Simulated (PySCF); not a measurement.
Run report: C2H7BF3N, excited-state calculation

- system: C2H7BF3N, SMILES [BH3-][NH2+]CC(F)(F)F
- method: TDDFT PBE0/def2-SVPD, vertical, gas phase, core orbitals frozen in the response (PySCF 2.14.0)

The geometry comes from this level: GFN2-xTB.

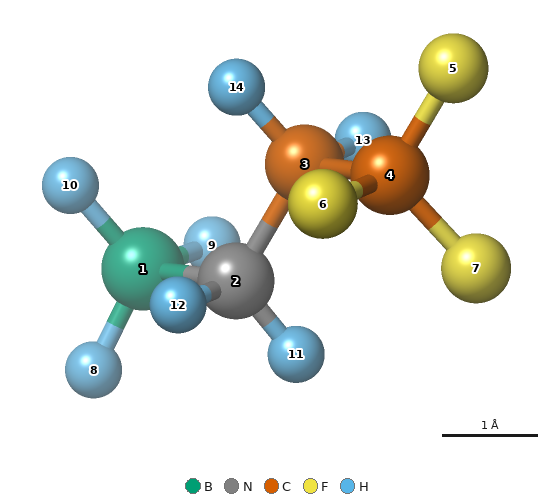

Figure 1. The structure (ball-and-stick view, seen at a tilt; atoms are numbered from 1 in the order of the input). Bond lengths as drawn: B–H 1.19 Å, B–N 1.66 Å, C–C 1.53 Å, C–F 1.33 to 1.34 Å, C–H 1.09 Å, C–N 1.45 Å and H–N 1.02 Å.

The input:
```
{"job": {"kind": "uv", "xc": "PBE0", "basis": "def2-SVPD", "nstates": 6, "ntriplets": 2}, "charge": 0, "multiplicity": 1}
B      2.033824     0.014240     0.000356
N      0.462817    -0.528249     0.013924
C     -0.480869     0.525228    -0.303539
C     -1.923441     0.026621    -0.291660
F     -2.798296     0.989987    -0.581894
F     -2.109959    -0.964134    -1.179068
F     -2.263149    -0.474017     0.907359
H      2.686285    -0.939582     0.274038
H      2.082052     0.870588     0.823906
H      2.222977     0.414253    -1.103262
H      0.302067    -0.906917     0.943449
H      0.419048    -1.286126    -0.662069
H     -0.379522     1.332475     0.426908
H     -0.254512     0.925161    -1.295591
```

The first line tells a small driver script what to run in PySCF; the rest is the geometry in Å.

Machine: 1 CPU thread, shared host.

Command:
```bash
OMP_NUM_THREADS=1 python <driver script> task.json out
```

The program's output:
```
coarse grid: 11920 points
cycle   1  E = -458.5621243693  dE =  8.690e-01  |g| = 8.746e-01  |ddm| = 5.427e+00
cycle   2  E = -458.4511447901  dE =  1.110e-01  |g| = 1.249e+00  |ddm| = 2.260e+00
cycle   3  E = -458.7169465558  dE = -2.658e-01  |g| = 8.061e-02  |ddm| = 1.226e+00
cycle   4  E = -458.7184010665  dE = -1.455e-03  |g| = 3.175e-02  |ddm| = 1.642e-01
cycle   5  E = -458.7186422294  dE = -2.412e-04  |g| = 4.666e-03  |ddm| = 5.554e-02
cycle   6  E = -458.7186466102  dE = -4.381e-06  |g| = 1.660e-03  |ddm| = 1.018e-02
final grid: 117032 points
cycle   7  E = -458.7746166927  dE = -5.255e-05  |g| = 6.864e-03  |ddm| = 1.174e-01
cycle   8  E = -458.7746127371  dE =  3.956e-06  |g| = 8.591e-03  |ddm| = 2.085e-02
cycle   9  E = -458.7746275809  dE = -1.484e-05  |g| = 8.485e-04  |ddm| = 9.451e-03
cycle  10  E = -458.7746277264  dE = -1.455e-07  |g| = 1.667e-04  |ddm| = 1.334e-03
cycle  11  E = -458.7746277317  dE = -5.275e-09  |g| = 5.265e-05  |ddm| = 3.345e-04
cycle  12  E = -458.7746277322  dE = -5.808e-10  |g| = 1.470e-05  |ddm| = 8.963e-05
```

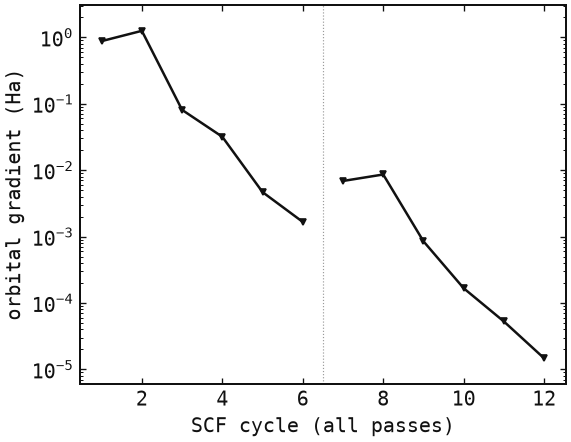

Figure 2. Convergence of the self-consistent field: orbital gradient against the SCF cycle. The dotted line marks the change from a coarse to the final integration grid. The first 6 cycles use a coarse grid, the final grid takes over at cycle 7, and the field converges after 12 cycles in all.

```
converged SCF energy = -458.7746277322

Static polarisability (au): isotropic 55.487, principal 51.204 52.229 63.028

Singlet excitations
state   eV       nm        f      main configurations
  1   6.9150    179.3   0.01350   H->L 0.96
  2   6.9288    178.9   0.01708   H-1->L 0.97
  3   8.1188    152.7   0.00997   H-1->L+1 0.91
  4   8.1847    151.5   0.00372   H->L+1 0.91
  5   8.2913    149.5   0.00001   H->L+2 0.95
  6   8.3188    149.0   0.00187   H-1->L+2 0.96

Triplet excitations (Tamm-Dancoff, eV): 6.7726 6.7783
```

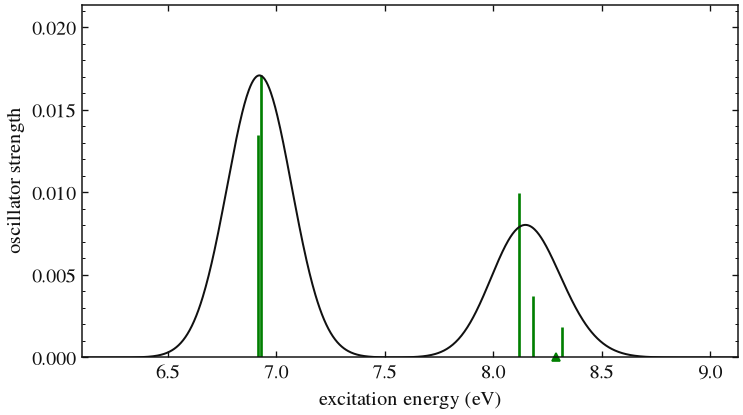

Figure 3. Computed excitations as sticks (degenerate states added up, dark ones marked on the axis), with a Gaussian envelope of 0.35 eV full width at half maximum, scaled to the tallest. Of the 6 states the lowest lies at 6.92 eV (f = 0.013); the strongest line is at 6.93 eV, or 179 nm (f = 0.017).

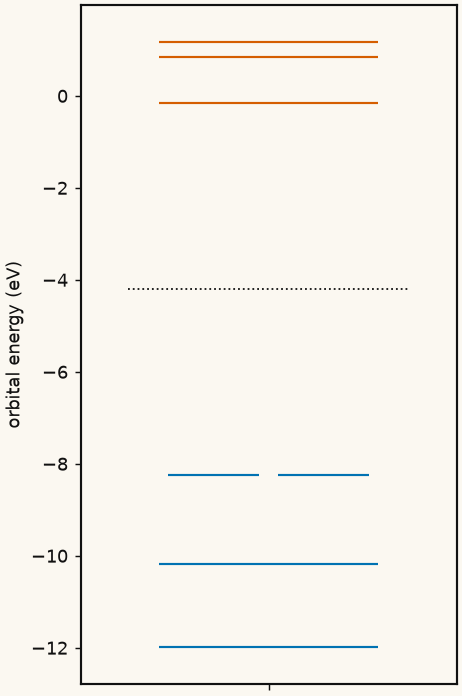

Figure 4. Orbital energies near the frontier; the dotted line parts filled from empty levels, and levels within 0.02 eV of each other stand side by side. Highest filled −8.24 eV, lowest empty −0.14 eV, 8.10 eV apart.

Key numbers:

```tsv
quantity	value
outcome	converged
total energy	−458.774628 hartree
HOMO	−8.24 eV
LUMO	−0.14 eV
dipole moment	2.82 D
mean polarisability	55.49 a.u.
lowest singlet excitation	6.92 eV
wall time	23 s
peak memory	0.81 GiB
```

Hardware used: one thread of Intel Xeon Platinum 8488C. The machine was shared with other jobs.
